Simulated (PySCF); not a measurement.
# NMR shielding calculation, with input and output: C4H5ClF2O

System: C4H5ClF2O.
Method: GIAO BLYP/pcSseg-1 NMR shielding, non-relativistic, gas phase (PySCF 2.14.0).

The geometry comes from this level: GFN2-xTB. Figures and captions count atoms from 1; the log counts them from 0 in places.

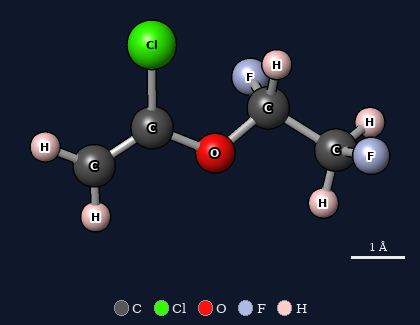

The structure (ball-and-stick view, seen at a tilt). Bond lengths as drawn: C–C 1.32 to 1.53 Å, C–Cl 1.73 Å, C–F 1.36 to 1.38 Å, C–H 1.07 to 1.10 Å and C–O 1.36 to 1.38 Å.

**Input**
```
{"job": {"kind": "nmr", "xc": "BLYP", "basis": "pcSseg-1", "pop": true}, "charge": 0, "multiplicity": 1}
C     -2.403952    -0.462694    -0.998487
C     -1.516054    -0.122699    -0.081119
Cl    -2.005186     0.516515     1.454055
O     -0.181683    -0.315073    -0.278971
C      0.746691     0.455827     0.388749
F      0.719668     1.740876    -0.113852
C      2.140520    -0.123604     0.145692
F      2.406849    -1.086918     1.074117
H     -3.456141    -0.369412    -0.816531
H     -2.077585    -0.853075    -1.943946
H      0.539367     0.540759     1.467020
H      2.890014     0.665443     0.258048
H      2.193104    -0.585457    -0.844053
```

The first line tells a small driver script what to run in PySCF; the rest is the geometry in Å.

Hardware: 1 CPU thread, shared host.

Launch command:
```bash
OMP_NUM_THREADS=1 python <driver script> task.json out
```

**Output**
```
coarse grid: 12328 points
cycle   1  E = -890.0983450767  dE =  1.061e+00  |g| = 9.709e-01  |ddm| = 3.271e+00
cycle   2  E = -889.6474773505  dE =  4.509e-01  |g| = 1.828e+00  |ddm| = 1.902e+00
cycle   3  E = -890.2473670493  dE = -5.999e-01  |g| = 2.075e-01  |ddm| = 1.405e+00
cycle   4  E = -890.2555864210  dE = -8.219e-03  |g| = 1.261e-01  |ddm| = 2.980e-01
cycle   5  E = -890.2590628740  dE = -3.476e-03  |g| = 4.503e-02  |ddm| = 1.270e-01
cycle   6  E = -890.2594813671  dE = -4.185e-04  |g| = 8.221e-03  |ddm| = 3.518e-02
cycle   7  E = -890.2594887349  dE = -7.368e-06  |g| = 4.901e-03  |ddm| = 7.849e-03
cycle   8  E = -890.2594926612  dE = -3.926e-06  |g| = 6.428e-04  |ddm| = 3.354e-03
final grid: 117856 points
cycle   9  E = -890.3542779031  dE = -4.045e-05  |g| = 1.242e-02  |ddm| = 2.803e-02
cycle  10  E = -890.3542042174  dE =  7.369e-05  |g| = 2.345e-02  |ddm| = 2.183e-02
cycle  11  E = -890.3543060898  dE = -1.019e-04  |g| = 2.395e-03  |ddm| = 1.562e-02
cycle  12  E = -890.3543073654  dE = -1.276e-06  |g| = 9.651e-04  |ddm| = 2.741e-03
cycle  13  E = -890.3543075577  dE = -1.922e-07  |g| = 2.644e-04  |ddm| = 8.891e-04
cycle  14  E = -890.3543075728  dE = -1.519e-08  |g| = 4.699e-05  |ddm| = 2.232e-04
cycle  15  E = -890.3543075733  dE = -4.645e-10  |g| = 1.677e-05  |ddm| = 6.224e-05
```

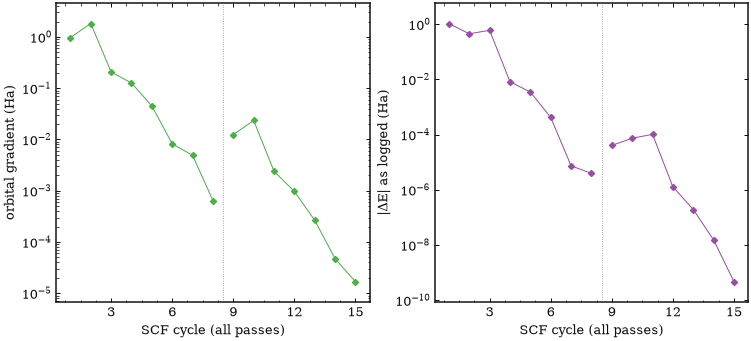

Convergence of the self-consistent field: orbital gradient and size of the energy change against the SCF cycle. The dotted line marks the change from a coarse to the final integration grid. The first 8 cycles use a coarse grid, the final grid takes over at cycle 9, and the field converges after 15 cycles in all.

```
converged SCF energy = -890.3543075733

GIAO shielding tensors (ppm)
atom      isotropic    diamagn.    paramagn.     s11        s22        s33       span
  0 C       81.874     251.360    -169.485     -5.452    109.963    141.112    146.564
  1 C       17.845     251.335    -233.489    -74.728     51.303     76.961    151.689
  2 Cl     683.018    1146.965    -463.947    467.326    605.694    976.033    508.707
  3 O      127.947     401.451    -273.504     78.405    122.782    182.655    104.250
  4 C       61.771     241.743    -179.972     42.734     57.988     84.591     41.857
  5 F      305.542     474.892    -169.350    200.931    317.649    398.047    197.116
  6 C       85.531     241.308    -155.777     57.206     68.622    130.765     73.559
  7 F      414.736     470.906     -56.171    377.468    406.502    460.238     82.770
  8 H       27.200      28.975      -1.775     24.614     24.975     32.011      7.396
  9 H       26.896      31.185      -4.289     24.033     24.925     31.730      7.697
 10 H       25.072      29.690      -4.618     23.126     25.115     26.973      3.847
 11 H       26.728      27.091      -0.363     22.815     27.893     29.474      6.660
 12 H       26.721      28.839      -2.118     23.401     27.652     29.110      5.709
```

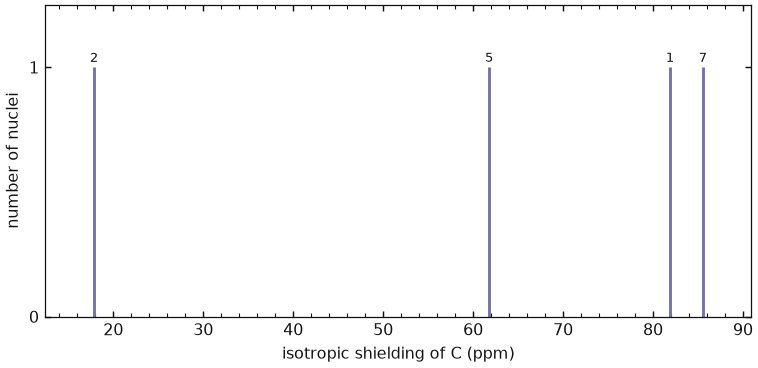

Isotropic shieldings of the carbon nuclei in this fixed geometry, labelled by atom number; shielding grows to the right, so chemical shift grows to the left. The least shielded is C2 (17.8 ppm), the most shielded C7 (85.5 ppm).

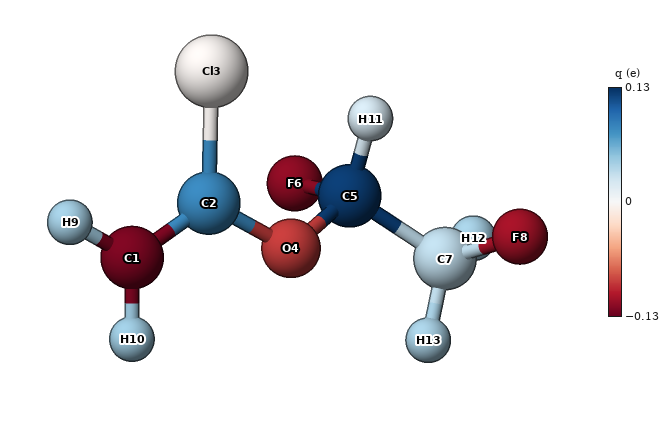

Hirshfeld charges, as the colour of each atom (ball-and-stick view, seen at a tilt; atoms are numbered from 1 in the order of the input). By element: C −0.12 to +0.12, Cl 0.00, O −0.09, F −0.11 and H +0.02 to +0.05 e.

**Results in brief**

```tsv
quantity	value
outcome	converged
total energy	−890.354308 hartree
HOMO	−6.01 eV
LUMO	−0.88 eV
dipole moment	0.67 D
isotropic shielding, C	17.8 to 85.5 ppm
isotropic shielding, Cl	683.0 ppm
isotropic shielding, O	127.9 ppm
isotropic shielding, F	305.5 to 414.7 ppm
isotropic shielding, H	25.1 to 27.2 ppm
wall time	28 s
peak memory	0.7 GiB
```

**Notes**

Settings chosen away from the usual ones: BLYP/pcSseg-1.

Hardware used: one thread of Intel Xeon Platinum 8488C. The machine was shared with other jobs.
